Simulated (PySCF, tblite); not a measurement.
# C₄H₁₁GaGe: geometry, infrared bands and NMR shifts

Aim: predict the infrared bands and NMR shifts of C₄H₁₁GaGe (`C=[CH][GaH][CH2][CH2][GeH3]`).

The runs use tblite 0.8.0 and PySCF 2.14.0, with density-fitted response routines of our own; the level of theory stands in each step. All values are computed, except where a source is named. Atoms count from 0, in the outputs and in this text.

## (1) The starting structure

17 atoms, charge 0, multiplicity 1; geometry from: force field or distance geometry start.

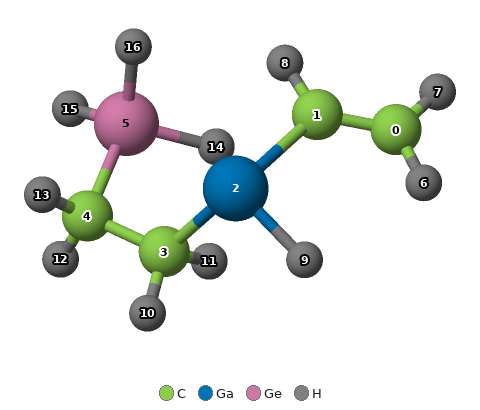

The starting geometry (carbon green, gallium blue, germanium pink, hydrogen grey), atoms numbered.

## (2) Relaxing the molecule with GFN2-xTB

Job settings and geometry (Å):

```
{"job": {"kind": "relax", "xc": "GFN2-xTB", "basis": "xTB"}, "charge": 0, "multiplicity": 1}
C      2.772700     1.299100     0.084700
C      1.748000     0.702900     0.659100
Ga     1.119600    -1.323200     0.209900
C     -0.562300    -1.230500    -0.825700
C     -1.923300    -1.059700    -0.172400
Ge    -1.814900     0.661500     0.760700
H      3.345000     0.791600    -0.691100
H      3.098700     2.319600     0.316700
H      1.132100     1.125600     1.440800
H      2.140200    -1.453700    -1.065900
H     -0.667700    -2.043300    -1.580700
H     -0.346600    -0.293500    -1.387800
H     -2.715600    -0.916600    -0.940900
H     -2.173700    -1.853600     0.537900
H     -0.777000     1.511700    -0.061900
H     -3.199200     1.336900     0.844500
H     -1.183100     0.437100     2.161100
```

Launch:

```bash
> OMP_NUM_THREADS=1 python probes_run.py task.json out
```

This one command runs all jobs of the session in turn.

Output:

```text
step      E/eV     max force
  0    -466.49897    2.372
  1    -466.69909    2.029
  2    -467.01450    1.578
  3    -467.10954    1.158
  4    -467.23674    0.700
  5    -467.31705    0.643
  6    -467.36977    0.760
  7    -467.41172    0.622
  8    -467.43854    0.495
  9    -467.46497    0.502
 10    -467.49508    0.476
 11    -467.52146    0.401
 12    -467.54288    0.381
 13    -467.56045    0.304
 14    -467.57620    0.271
 15    -467.59185    0.350
 16    -467.60695    0.316
 17    -467.62163    0.245
 18    -467.63676    0.261
 19    -467.65031    0.249
 20    -467.66028    0.242
 21    -467.66753    0.215
 22    -467.67269    0.191
 23    -467.67777    0.173
 24    -467.68366    0.197
 25    -467.68912    0.193
 26    -467.69359    0.194
 27    -467.69751    0.150
 28    -467.70135    0.265
 29    -467.70519    0.167
 30    -467.70864    0.115
 31    -467.71105    0.113
 32    -467.71297    0.121
 33    -467.71516    0.145
 34    -467.71694    0.098
 35    -467.71820    0.087
 36    -467.71920    0.090
 37    -467.72043    0.110
 38    -467.72212    0.138
 39    -467.72460    0.145
 40    -467.72790    0.153
 41    -467.73164    0.136
 42    -467.73532    0.151
 43    -467.73874    0.146
 44    -467.74199    0.129
 45    -467.74486    0.292
 46    -467.74734    0.119
 47    -467.74959    0.108
 48    -467.75230    0.091
 49    -467.75383    0.089
 50    -467.75601    0.093
 51    -467.75746    0.120
 52    -467.75880    0.092
 53    -467.76010    0.091
 54    -467.76158    0.099
 55    -467.76342    0.116
 56    -467.76603    0.206
 57    -467.76932    0.158
 58    -467.77227    0.184
 59    -467.77447    0.099
 60    -467.77629    0.102
 61    -467.77850    0.151
 62    -467.78099    0.123
 63    -467.78366    0.129
 64    -467.78563    0.108
 65    -467.78817    0.128
 66    -467.79105    0.148
 67    -467.79448    0.186
 68    -467.79673    0.148
 69    -467.79843    0.142
 70    -467.79984    0.089
 71    -467.80207    0.127
 72    -467.80442    0.138
 73    -467.80659    0.121
 74    -467.80816    0.102
 75    -467.80903    0.084
 76    -467.80997    0.076
 77    -467.81071    0.087
 78    -467.81131    0.067
 79    -467.81158    0.035
 80    -467.81175    0.046
 81    -467.81194    0.048
 82    -467.81232    0.040
 83    -467.81261    0.036
 84    -467.81284    0.029
 85    -467.81298    0.028
 86    -467.81314    0.029
 87    -467.81337    0.040
 88    -467.81367    0.038
 89    -467.81393    0.041
 90    -467.81412    0.051
 91    -467.81430    0.039
 92    -467.81457    0.049
 93    -467.81497    0.054
 94    -467.81529    0.049
 95    -467.81549    0.035
 96    -467.81571    0.033
 97    -467.81604    0.048
 98    -467.81654    0.065
 99    -467.81713    0.066
100    -467.81763    0.049
101    -467.81802    0.057
102    -467.81843    0.055
103    -467.81901    0.075
104    -467.81966    0.066
105    -467.82020    0.067
106    -467.82054    0.044
107    -467.82075    0.053
108    -467.82096    0.039
109    -467.82118    0.064
110    -467.82131    0.050
111    -467.82145    0.038
112    -467.82153    0.021
113    -467.82159    0.016
114    -467.82164    0.017
115    -467.82169    0.023
116    -467.82176    0.024
117    -467.82185    0.026
118    -467.82193    0.029
119    -467.82201    0.022
120    -467.82208    0.019
121    -467.82216    0.021
122    -467.82224    0.019
123    -467.82235    0.026
124    -467.82247    0.028
125    -467.82263    0.031
126    -467.82285    0.037
127    -467.82312    0.039
128    -467.82340    0.035
129    -467.82362    0.035
130    -467.82373    0.021
131    -467.82379    0.020
132    -467.82385    0.023
133    -467.82392    0.030
134    -467.82402    0.030
135    -467.82411    0.028
136    -467.82421    0.027
137    -467.82431    0.030
138    -467.82445    0.027
139    -467.82463    0.033
140    -467.82484    0.041
141    -467.82506    0.041
142    -467.82529    0.049
143    -467.82557    0.048
144    -467.82596    0.048
145    -467.82655    0.052
146    -467.82732    0.083
147    -467.82809    0.106
148    -467.82838    0.210
149    -467.82993    0.085
150    -467.83094    0.051
151    -467.83315    0.120
152    -467.83400    0.122
153    -467.83476    0.088
154    -467.83513    0.108
155    -467.83610    0.050
156    -467.83665    0.073
157    -467.83714    0.102
158    -467.83696    0.115
159    -467.83778    0.084
160    -467.83800    0.034
161    -467.83826    0.030
162    -467.83861    0.033
163    -467.83883    0.035
164    -467.83897    0.048
165    -467.83906    0.028
166    -467.83913    0.022
167    -467.83920    0.019
168    -467.83927    0.020
169    -467.83930    0.016
170    -467.83933    0.016
171    -467.83937    0.017
172    -467.83943    0.024
173    -467.83949    0.030
174    -467.83956    0.029
175    -467.83966    0.031
176    -467.83978    0.031
177    -467.83993    0.034
178    -467.84013    0.039
179    -467.84041    0.042
180    -467.84075    0.038
181    -467.84106    0.031
182    -467.84127    0.029
183    -467.84139    0.024
184    -467.84149    0.021
185    -467.84156    0.013
186    -467.84160    0.011
187    -467.84162    0.010
```

Along the way: (not every step is listed)

| step | energy from step 0 (eV) | largest force (eV/Å) |
| --- | --- | --- |
| 0 | 0.0000 | 2.3716 |
| 1 | -0.2001 | 2.0289 |
| 2 | -0.5155 | 1.5780 |
| 3 | -0.6106 | 1.1576 |
| 4 | -0.7378 | 0.6997 |
| 5 | -0.8181 | 0.6433 |
| 6 | -0.8708 | 0.7603 |
| 7 | -0.9128 | 0.6224 |
| 8 | -0.9396 | 0.4955 |
| 25 | -1.1902 | 0.1932 |
| 42 | -1.2364 | 0.1514 |
| 59 | -1.2755 | 0.0986 |
| 76 | -1.3110 | 0.0762 |
| 93 | -1.3160 | 0.0541 |
| 110 | -1.3223 | 0.0498 |
| 127 | -1.3242 | 0.0391 |
| 144 | -1.3270 | 0.0477 |
| 161 | -1.3393 | 0.0302 |
| 178 | -1.3412 | 0.0389 |
| 182 | -1.3423 | 0.0295 |
| 183 | -1.3424 | 0.0237 |
| 184 | -1.3425 | 0.0215 |
| 185 | -1.3426 | 0.0130 |
| 186 | -1.3426 | 0.0107 |
| 187 | -1.3426 | 0.0099 |

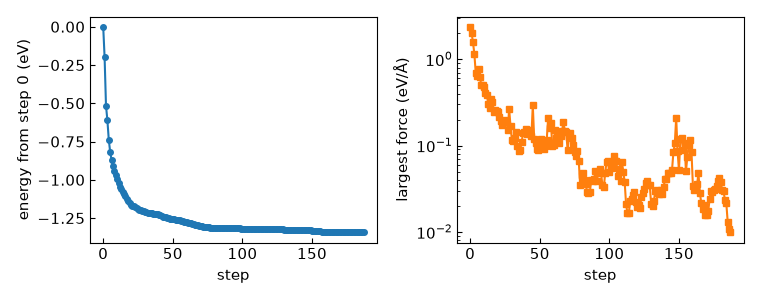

Energy and force, step by step.

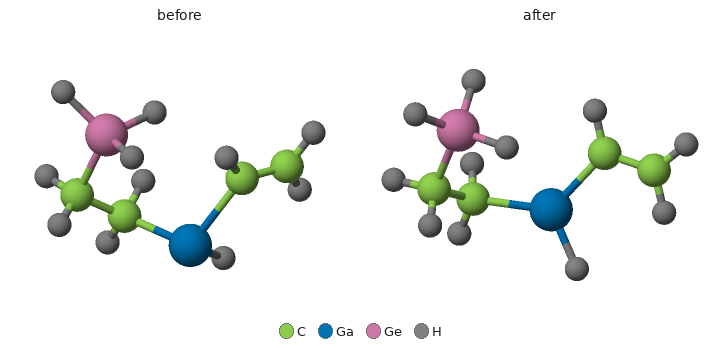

Before and after, at one scale.

Distances of close pairs at the start and the end, largest changes first:

| bond | before (Å) | after (Å) | change (Å) |
| --- | --- | --- | --- |
| C1–Ga2 | 2.168 | 2.019 | -0.149 |
| Ga2–C3 | 1.977 | 2.055 | +0.078 |
| Ge5–H14 | 1.574 | 1.497 | -0.076 |
| Ge5–H16 | 1.553 | 1.504 | -0.049 |
| Ge5–H15 | 1.543 | 1.499 | -0.043 |
| Ga2–H9 | 1.639 | 1.605 | -0.034 |
| C4–H12 | 1.113 | 1.097 | -0.016 |
| C3–C4 | 1.519 | 1.535 | +0.016 |

The next job starts from the end point, and lists it.

## (3) Harmonic vibrations with GFN2-xTB

Job settings and geometry (Å):

```
{"job": {"kind": "ir", "xc": "GFN2-xTB", "basis": "xTB"}, "charge": 0, "multiplicity": 1}
C      3.083406     1.149449     0.499879
C      1.822669     1.129345     0.082692
Ga     1.078078    -0.668490    -0.456524
C     -0.767705    -1.092381    -1.254856
C     -1.884523    -1.088326    -0.201798
Ge    -1.907216     0.567845     0.863150
H      3.665240     0.230290     0.518429
H      3.598228     2.041424     0.835035
H      1.247783     2.055567     0.071376
H      2.136086    -1.842882    -0.175661
H     -0.757522    -2.060827    -1.778144
H     -0.997778    -0.330726    -2.015244
H     -2.860990    -1.227046    -0.680991
H     -1.753498    -1.929369     0.486360
H     -1.850991     1.790572     0.000634
H     -3.139309     0.670043     1.711047
H     -0.718955     0.617541     1.783628
```

Output:

```text
mode    cm-1     km/mol
  1      33.5      0.98
  2      52.2      0.45
  3      67.5      0.06
  4      82.1      1.31
  5     141.4      0.80
  6     164.5      1.37
  7     207.0      4.74
  8     247.8      5.41
  9     343.8     52.37
 10     409.7     59.29
 11     437.4     14.17
 12     442.2     18.30
 13     487.2     75.82
 14     496.3    181.17
 15     545.8     68.23
 16     594.9    134.33
 17     667.9     50.90
 18     771.4    383.05
 19     789.0    103.57
 20     856.0     56.21
 21     863.5    112.73
 22     912.2     15.48
 23     950.9     16.66
 24    1016.7      8.77
 25    1023.5     12.81
 26    1040.6     34.98
 27    1098.2      5.18
 28    1209.0     31.84
 29    1231.5      8.62
 30    1256.1      1.67
 31    1383.2     36.28
 32    1439.8     43.34
 33    1459.1     92.69
 34    1473.2    437.57
 35    1620.9      2.67
 36    1938.8    132.50
 37    2028.3    482.65
 38    2054.7    473.92
 39    2849.4     61.85
 40    2864.0     36.26
 41    2892.0     84.99
 42    2925.9     34.28
 43    2937.7     65.10
 44    2969.1     13.37
 45    3031.3     78.03
```

Which atoms move in the most intense modes:

| cm⁻¹ | km/mol | atoms |
| --- | --- | --- |
| 496 | 181.2 | C3 21 %, Ga2 19 %, C1 11 % |
| 595 | 134.3 | C4 36 %, H9 28 % |
| 771 | 383.1 | H15 34 %, H16 31 %, H14 30 % |
| 864 | 112.7 | H16 53 %, H14 29 %, H15 16 % |
| 1473 | 437.6 | H9 72 % |
| 1939 | 132.5 | H16 58 %, H15 24 %, H14 18 % |
| 2028 | 482.6 | H16 41 %, H15 34 %, H14 24 % |
| 2055 | 473.9 | H14 57 %, H15 41 % |

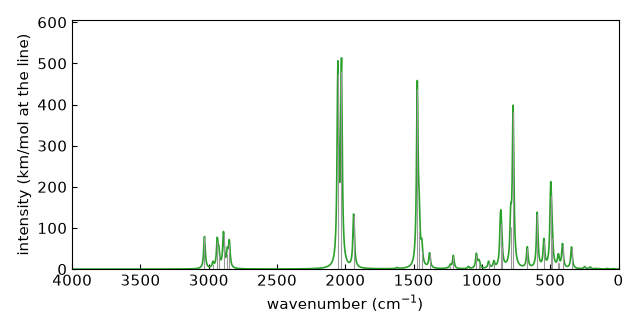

The infrared spectrum from these modes, unscaled. Lines are broadened to a width of 14 cm⁻¹ (Lorentzian).

## (4) NMR shieldings: PBE0/pcSseg-1

The job, as its differences from that of step 3:

```diff
@@ -1,2 +1,2 @@
-{"job": {"kind": "ir", "xc": "GFN2-xTB", "basis": "xTB"}, "charge": 0, "multiplicity": 1}
+{"job": {"kind": "nmr", "xc": "PBE0", "basis": "pcSseg-1"}, "charge": 0, "multiplicity": 1}
 C      3.083406     1.149449     0.499879
```

With the program's defaults for keys left out, this is: GIAO PBE0/pcSseg-1 NMR shielding, non-relativistic, gas phase.

Output:

```text
coarse grid: 62744 points
cycle   1  E = -4159.5407136807  dE = -9.844e-01  |g| = 1.311e+00  |ddm| = 3.808e+00
cycle   2  E = -4159.4393518974  dE =  1.014e-01  |g| = 1.478e+00  |ddm| = 1.430e+00
cycle   3  E = -4159.6824407593  dE = -2.431e-01  |g| = 1.390e-01  |ddm| = 9.630e-01
cycle   4  E = -4159.6854246224  dE = -2.984e-03  |g| = 5.180e-02  |ddm| = 1.397e-01
cycle   5  E = -4159.6858767859  dE = -4.522e-04  |g| = 7.701e-03  |ddm| = 4.371e-02
cycle   6  E = -4159.6858908146  dE = -1.403e-05  |g| = 2.879e-03  |ddm| = 9.937e-03
cycle   7  E = -4159.6858924983  dE = -1.684e-06  |g| = 6.997e-04  |ddm| = 2.624e-03
final grid: 130256 points
cycle   8  E = -4159.6858853091  dE =  2.404e-08  |g| = 9.884e-04  |ddm| = 2.374e-03
cycle   9  E = -4159.6858849790  dE =  3.300e-07  |g| = 1.546e-03  |ddm| = 2.008e-03
cycle  10  E = -4159.6858855171  dE = -5.381e-07  |g| = 1.499e-04  |ddm| = 1.225e-03
cycle  11  E = -4159.6858855217  dE = -4.624e-09  |g| = 2.266e-05  |ddm| = 1.210e-04
cycle  12  E = -4159.6858855219  dE = -1.228e-10  |g| = 5.536e-06  |ddm| = 2.414e-05
converged SCF energy = -4159.6858855219

GIAO shielding tensors (ppm)
atom      isotropic    diamagn.    paramagn.     s11        s22        s33       span
  0 C       37.918     253.680    -215.762    -85.139     41.924    156.967    242.106
  1 C       24.976     259.730    -234.754    -94.252      1.563    167.616    261.868
  2 Ga    1173.305    2638.042   -1464.737   1018.152   1205.706   1296.057    277.905
  3 C      163.875     251.826     -87.951    145.182    167.130    179.312     34.130
  4 C      179.026     249.778     -70.752    171.074    175.463    190.540     19.466
  5 Ge    1553.457    2757.524   -1204.066   1467.948   1521.163   1671.261    203.313
  6 H       25.130      30.476      -5.346     21.347     23.634     30.410      9.063
  7 H       24.605      28.254      -3.649     21.651     23.975     28.187      6.536
  8 H       24.316      32.910      -8.594     19.982     24.043     28.922      8.940
  9 H       25.188      29.050      -3.862     20.315     20.849     34.400     14.086
 10 H       29.648      30.138      -0.490     24.401     27.525     37.017     12.616
 11 H       30.094      31.865      -1.771     26.435     28.588     35.260      8.825
 12 H       30.040      29.172       0.868     23.817     28.184     38.120     14.303
 13 H       30.307      30.833      -0.526     25.479     28.771     36.671     11.192
 14 H       28.115      30.741      -2.626     22.076     23.478     38.790     16.714
 15 H       28.023      29.487      -1.464     21.159     22.172     40.739     19.580
 16 H       28.148      30.798      -2.650     21.096     25.146     38.202     17.105
```

Wall time 67 s (1 thread of Arm Neoverse N1, shared host); peak memory 0.89 GiB.

The references, computed at this level on geometries of the same kind, shield at (ppm): 1H TMS 31.72, 13C TMS 186.9, 73Ge GeMe4 1331. Their shielding less the atom's gives the shift. The references are single molecules in the gas phase. Atoms listed in one row are averaged.

| atoms | environment | σ (ppm) | δ (ppm) |
| --- | --- | --- | --- |
| C1 | alkene CH | 25.0 | 161.9 |
| C0 | terminal =CH2 carbon | 37.9 | 149.0 |
| C3 | sp3 CH2 bonded to Ga | 163.9 | 23.1 |
| C4 | sp3 CH2 bonded to Ge | 179.0 | 7.9 |
| H8 | hydrogen on an alkene CH | 24.32 | 7.40 |
| H7 | hydrogen on a terminal =CH2 carbon | 24.60 | 7.11 |
| H6 | hydrogen on a terminal =CH2 carbon | 25.13 | 6.59 |
| H9 | hydrogen on a Ga bonded to 2 C | 25.19 | 6.53 |
| H14, H15, H16 | hydrogen on a germanium bonded to C | 28.10 | 3.62 |
| H10, H11 | hydrogen on an sp3 CH2 bonded to Ga | 29.87 | 1.85 |
| H12, H13 | hydrogen on an sp3 CH2 bonded to Ge | 30.17 | 1.54 |
| Ga2 | Ga bonded to 2 C, H | 1173 | – |
| Ge5 | germanium bonded to C, 3 H | 1553 | -222 |

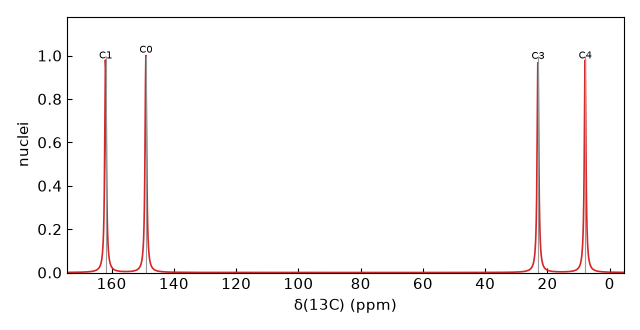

13C lines at the computed shifts, without couplings. Lines are broadened to a width of 0.62 ppm (Lorentzian).

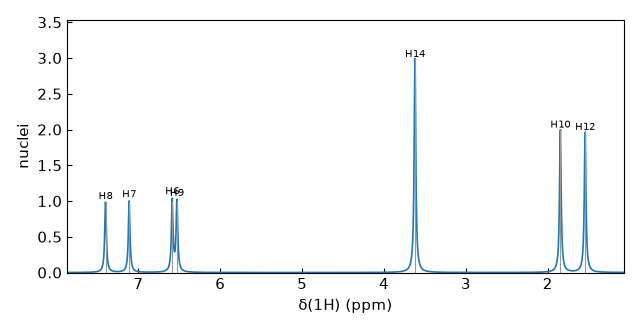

1H lines at the computed shifts, without couplings. Lines are broadened to a width of 0.02 ppm (Lorentzian).

Charges from the same density, by scheme (e):

| atoms | Mulliken | IAO | Hirshfeld | ESP fit |
| --- | --- | --- | --- | --- |
| C0 | -0.14 | -0.26 | -0.09 | -0.29 |
| C1 | -0.55 | -0.41 | -0.18 | -0.39 |
| Ga2 | 0.76 | 0.61 | 0.43 | 0.65 |
| C3 | -0.57 | -0.52 | -0.19 | -0.37 |
| C4 | -0.48 | -0.48 | -0.15 | -0.08 |
| Ge5 | 0.17 | 0.46 | 0.29 | 0.21 |

Hirshfeld charges:

C0 -0.09; C1 -0.18; Ga2 0.43; C3 -0.19; C4 -0.15; Ge5 0.29; H6 0.04; H7 0.05; H8 0.03; H9 -0.15; H10 0.03; H11 0.02; H12 0.04; H13 0.03; H14 -0.07; H15 -0.07; H16 -0.07

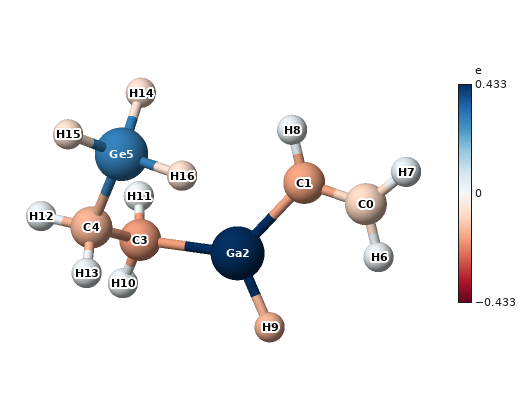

Hirshfeld charges, as colours on the atoms.

Mayer bond orders: C0–C1 1.93, C1–Ga2 0.80, Ga2–C3 0.84, C3–C4 1.01, C4–Ge5 0.95.

## (5) Results

| quantity | value |
| --- | --- |
| strongest single infrared mode (GFN2-xTB) | 2028 cm⁻¹, 483 km/mol |
| zero-point energy (GFN2-xTB) | 74.8 kcal/mol |
| 13C shifts against TMS (PBE0/pcSseg-1) | 161.9, 149.0, 23.1, 7.9 ppm |
| 1H shifts against TMS (PBE0/pcSseg-1, means over atoms taken as alike) | 7.40, 7.11, 6.59, 6.53, 3.62, 1.85, 1.54 ppm |
| 73Ge shifts against GeMe4 (PBE0/pcSseg-1) | -222 ppm |
| shieldings of Ga (PBE0/pcSseg-1) | Ga2 1173.3 ppm |

What this shows: Over 187 steps the energy fell by 1.343 eV; of the close pairs, C1–Ga2 changed most, 2.168 to 2.019 Å. No mode is imaginary among the 45: a minimum at this level. The strongest single mode, at 2028 cm⁻¹, is spread over several atoms, H16, H15, H14 among them. Unscaled tight-binding wavenumbers are off by several per cent, some by more. Its intensities can rank the bands wrongly. The most deshielded carbon is C1 (alkene CH), at 161.9 ppm: as expected for a trigonal carbon in a double bond. The most deshielded hydrogen is H8 (hydrogen on an alkene CH), at 7.40 ppm: olefinic region. At PBE0/pcSseg-1: The widest tensor belongs to Ga2: span 278 ppm, with a paramagnetic part of -1465 ppm. Spin-orbit coupling is left out, which matters for shieldings and couplings at and beside the heavy atoms.
